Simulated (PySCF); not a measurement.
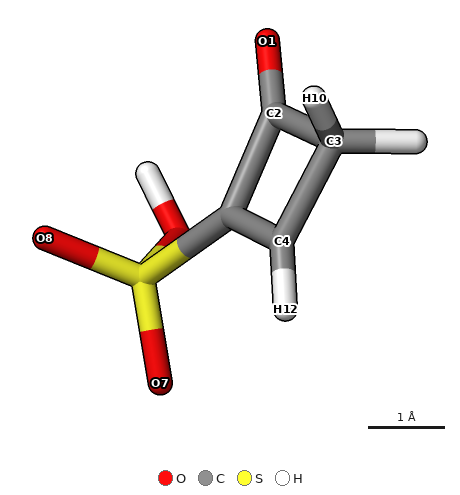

Figure 1. The input geometry (stick view, seen at a tilt; atoms are numbered from 1 in the order of the input).

**C₄H₄O₄S: NMR shielding calculation**

The run: NMR shielding calculation of C₄H₄O₄S, SMILES O=C1CC=C1S(=O)(=O)O. Method and program: GIAO PBE0/pcSseg-1 NMR shielding, non-relativistic, gas phase (PySCF 2.14.0).

The geometry comes from this level: GFN2-xTB. Figures and captions count atoms from 1; the log counts them from 0 in places.

**Input**
```
{"job": {"kind": "nmr", "xc": "PBE0", "basis": "pcSseg-1"}, "charge": 0, "multiplicity": 1}
O     -0.475441     0.113142     2.292486
C     -0.728275    -0.036931     1.139056
C     -1.984455    -0.423704     0.323824
C     -1.055067    -0.289894    -0.862842
C      0.021468     0.046949    -0.137810
S      1.709213     0.455542    -0.524380
O      2.072439    -0.177621    -1.743789
O      1.882690     1.865103    -0.363457
O      2.453919    -0.287443     0.680211
H     -2.799438     0.295828     0.372184
H     -2.368874    -1.423453     0.516883
H     -1.217591    -0.423904    -1.915503
H      2.485024     0.286872     1.448227
```

The first line tells a small driver script what to run in PySCF; the rest is the geometry in Å.

Run on 1 CPU thread, shared host.

Launched with:
```bash
OMP_NUM_THREADS=1 python <driver script> task.json out
```

**Log**
```
coarse grid: 12792 points
cycle   1  E = -852.6344540276  dE =  2.608e+00  |g| = 1.411e+00  |ddm| = 3.944e+00
cycle   2  E = -851.5315502440  dE =  1.103e+00  |g| = 2.808e+00  |ddm| = 3.802e+00
cycle   3  E = -852.9722310250  dE = -1.441e+00  |g| = 3.459e-01  |ddm| = 2.923e+00
cycle   4  E = -852.9943194147  dE = -2.209e-02  |g| = 1.406e-01  |ddm| = 3.978e-01
cycle   5  E = -852.9973970866  dE = -3.078e-03  |g| = 4.983e-02  |ddm| = 1.356e-01
cycle   6  E = -852.9978620267  dE = -4.649e-04  |g| = 1.341e-02  |ddm| = 4.852e-02
cycle   7  E = -852.9978947497  dE = -3.272e-05  |g| = 4.633e-03  |ddm| = 1.466e-02
cycle   8  E = -852.9978992416  dE = -4.492e-06  |g| = 1.083e-03  |ddm| = 4.277e-03
final grid: 122904 points
cycle   9  E = -853.0953666680  dE = -1.035e-05  |g| = 1.523e-02  |ddm| = 3.226e-02
cycle  10  E = -853.0952405920  dE =  1.261e-04  |g| = 2.951e-02  |ddm| = 3.642e-02
cycle  11  E = -853.0954101924  dE = -1.696e-04  |g| = 3.135e-03  |ddm| = 2.593e-02
cycle  12  E = -853.0954119570  dE = -1.765e-06  |g| = 4.519e-04  |ddm| = 2.969e-03
cycle  13  E = -853.0954119878  dE = -3.083e-08  |g| = 1.763e-04  |ddm| = 4.528e-04
cycle  14  E = -853.0954119933  dE = -5.521e-09  |g| = 5.122e-05  |ddm| = 1.703e-04
cycle  15  E = -853.0954119937  dE = -4.152e-10  |g| = 2.334e-05  |ddm| = 5.520e-05
```

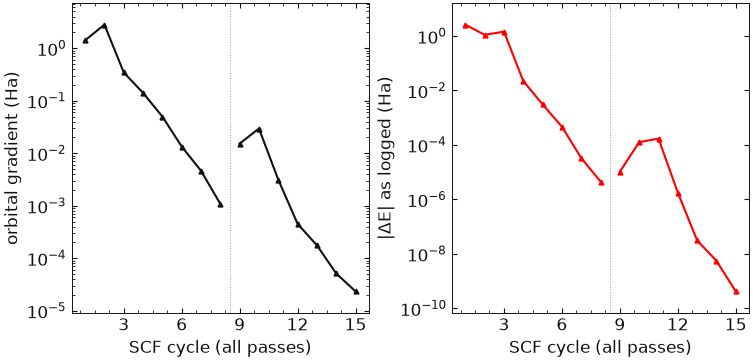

Figure 2. Convergence of the self-consistent field: orbital gradient and size of the energy change against the SCF cycle. The dotted line marks the change from a coarse to the final integration grid. The first 8 cycles use a coarse grid, the final grid takes over at cycle 9, and the field converges after 15 cycles in all.

```
converged SCF energy = -853.0954119937

GIAO shielding tensors (ppm)
atom      isotropic    diamagn.    paramagn.     s11        s22        s33       span
  0 O     -263.380     400.353    -663.733   -776.744   -328.397    315.001   1091.745
  1 C        1.554     249.131    -247.577    -88.148     11.017     81.793    169.942
  2 C      137.646     258.966    -121.321    114.398    143.747    154.793     40.394
  3 C       16.349     253.538    -237.189   -106.229    -10.276    165.552    271.781
  4 C       30.371     273.195    -242.824    -55.679     62.197     84.595    140.274
  5 S      218.894    1049.381    -830.487     57.943    175.048    423.690    365.747
  6 O      113.036     398.075    -285.039     85.141    112.631    141.335     56.195
  7 O       86.208     398.481    -312.273     61.347     85.830    111.447     50.099
  8 O      130.171     393.321    -263.150     37.344     78.653    274.516    237.172
  9 H       28.354      29.762      -1.408     25.878     26.658     32.527      6.649
 10 H       28.341      29.846      -1.505     25.830     26.654     32.538      6.708
 11 H       23.158      32.837      -9.680     18.164     24.456     26.853      8.688
 12 H       26.487      31.239      -4.752     21.124     22.645     35.692     14.568
```

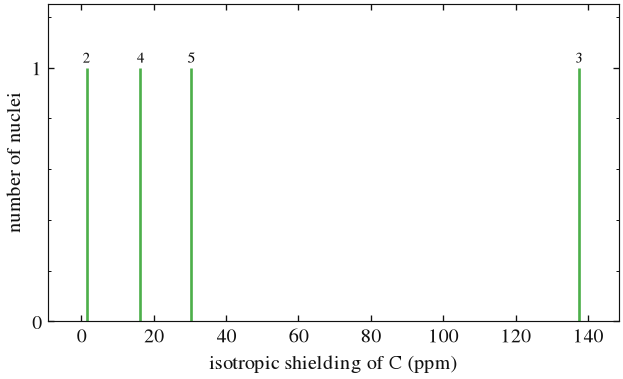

Figure 3. Isotropic shieldings of the carbon nuclei in this fixed geometry, labelled by atom number; shielding grows to the right, so chemical shift grows to the left. The least shielded is C2 (1.6 ppm), the most shielded C3 (137.6 ppm).

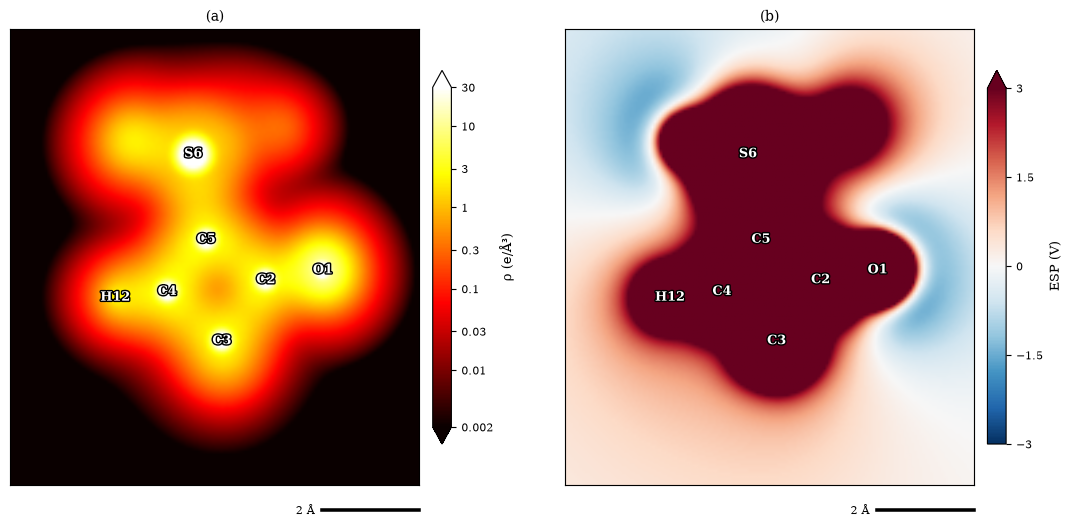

Figure 4. (a) electron density; (b) electrostatic potential on the plane of atoms C3, C4 and C5. Atoms in the plane: O, C, S and H. C–S (1.78 Å): ρ is about 1.4 e/Å³ halfway. C–C (1.48 Å): ρ is about 1.8 e/Å³ halfway. C–C (1.55 Å): ρ is about 1.6 e/Å³ halfway.

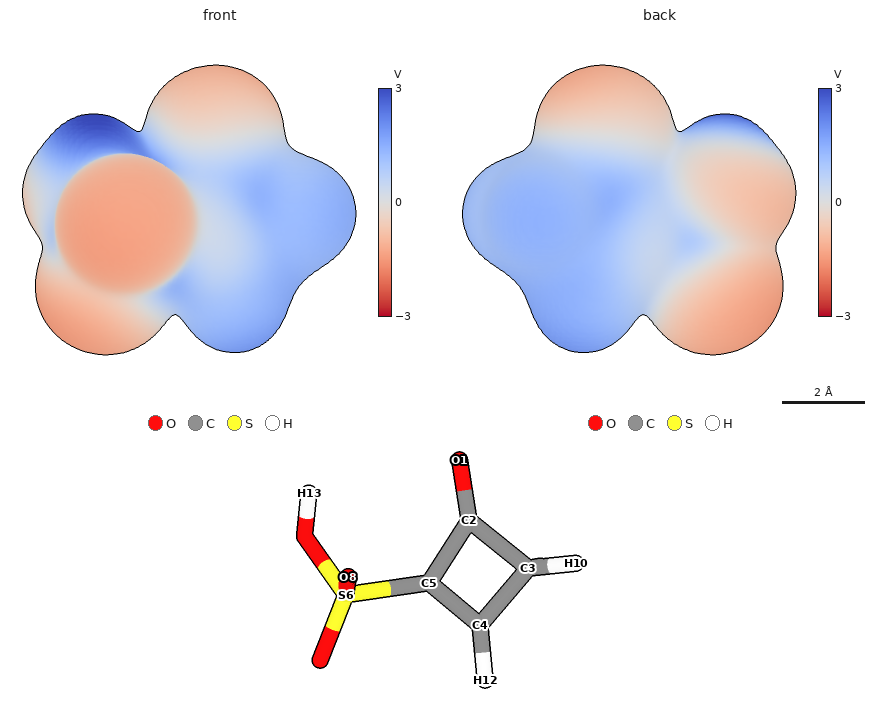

Figure 5. The electrostatic potential painted on the density surface at 0.002 e/bohr³, seen at a tilt and from behind; the colour scale runs from red (negative) to blue (positive). The bare structure is drawn below in the same view. Its dipole moment is 3.92 D.

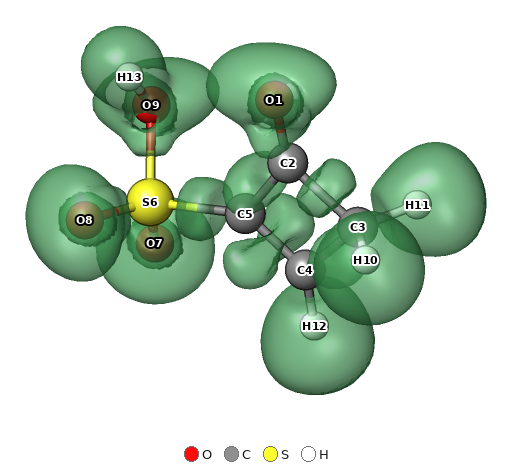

Figure 6. Isosurface of the ELF at 0.75 (green), seen at a tilt. Core shells and regions of very low density are left out. Values along the shortest contacts: C–O (1.19 Å): the ELF peaks at about 0.90 between the atoms; a multiple bond by its length, whose ELF region spreads away from the axis. C–C (1.34 Å): the ELF peaks at about 0.90 between the atoms; a multiple bond by its length, whose ELF region spreads away from the axis.

**Summary**

- outcome: converged
- total energy: −853.095412 hartree
- HOMO: −8.20 eV
- LUMO: −2.49 eV
- dipole moment: 3.92 D
- isotropic shielding, O: −263.4 to 130.2 ppm
- isotropic shielding, C: 1.6 to 137.6 ppm
- isotropic shielding, S: 218.9 ppm
- isotropic shielding, H: 23.2 to 28.4 ppm
- wall time: 32 s
- peak memory: 0.81 GiB

Hardware used: one thread of Arm Neoverse V1. The machine was shared with other jobs.
